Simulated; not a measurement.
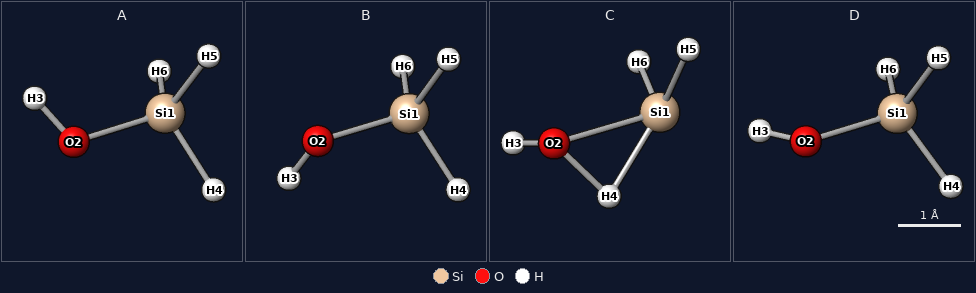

4 geometries from a converged minimum-energy path of SiH₄O, shuffled. The picture is a ball-and-stick view, seen at a tilt.

These are results of RKS PBE0-D4/6-31G* in the program, not measurements. Settings: 5 movable images; climbing image; force threshold 0.05 eV/Å; iteration limit 60; starting path through a guess of the saddle point.

### One of them is the converged climbing image. Which?

C. In order along the path, whose images run from 0 to 6: A (image 0, 0.00 eV), D (image 1, +0.03 eV), B (image 2, +0.02 eV), C (image 4, +3.35 eV). A hydrogen atom shifts from one atom to another. Breaking: Si1–H4 (1.48 → 1.63 at the top → 2.56 Å). Forming: O2–H4 (2.51 → 1.29 at the top → 0.97 Å).

Of two timed runs behind this, the shorter took 32 s of wall time and the longer 2 min, on one thread of Intel Xeon Platinum 8259CL (Skylake/Cascade Lake). The hosts were shared with other jobs. The program was a development build.
